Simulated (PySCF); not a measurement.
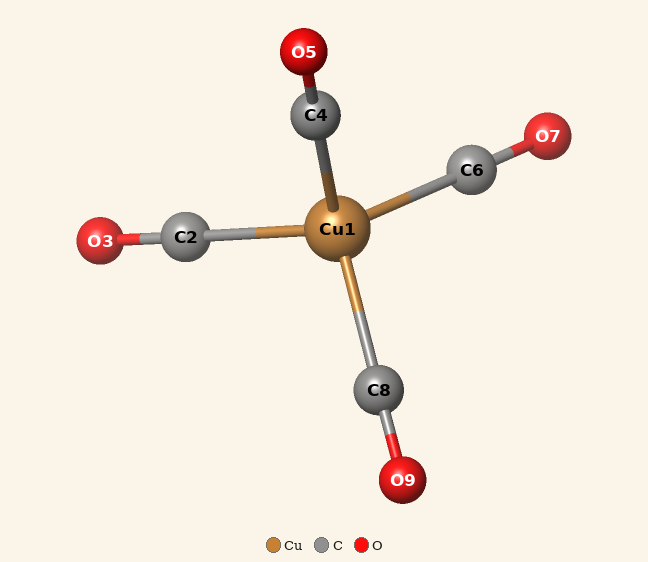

State: charge +1, singlet. The geometry was computed by an optimisation with PBE0-D3(BJ)/def2-SVP. No frequency run is at hand to confirm it as a minimum. Properties computed with PBE/pcJ-1 (pcSseg-1 on Cu) indirect spin-spin coupling, non-relativistic, gas phase (PySCF 2.14.0). Isotopes: 13C, 17O.

Give the spin–spin coupling constants of these pairs, with the number of bonds between them: C6/O7, C8/O9, C2/C4, C2/C6, C2/C8, C6/C8, C2/O9, C2/O7, C2/O5, O3/C6, O3/C8, C4/O7, O5/C8, O7/C8.

```json
{"pair": "C6, O7", "bonds apart": "1", "J (Hz)": "22.2"}
{"pair": "C8, O9", "bonds apart": "1", "J (Hz)": "22.1"}
{"pair": "C2, C4", "bonds apart": "2", "J (Hz)": "4.9"}
{"pair": "C2, C6", "bonds apart": "2", "J (Hz)": "4.7"}
{"pair": "C2, C8", "bonds apart": "2", "J (Hz)": "4.7"}
{"pair": "C6, C8", "bonds apart": "2", "J (Hz)": "4.9"}
{"pair": "C2, O9", "bonds apart": "3", "J (Hz)": "−0.5"}
{"pair": "C2, O7", "bonds apart": "3", "J (Hz)": "−0.5"}
{"pair": "C2, O5", "bonds apart": "3", "J (Hz)": "−0.5"}
{"pair": "O3, C6", "bonds apart": "3", "J (Hz)": "−0.5"}
{"pair": "O3, C8", "bonds apart": "3", "J (Hz)": "−0.5"}
{"pair": "C4, O7", "bonds apart": "3", "J (Hz)": "−0.5"}
{"pair": "O5, C8", "bonds apart": "3", "J (Hz)": "−0.6"}
{"pair": "O7, C8", "bonds apart": "3", "J (Hz)": "−0.5"}
```

The PBE/pcJ-1 Cu:pcSseg-1 indirect spin-spin coupling run behind this (9 atoms in its input) took 65 s on one thread of Arm Neoverse V1, with a peak memory of 1.1 GiB. The host was shared, so the time is rough.
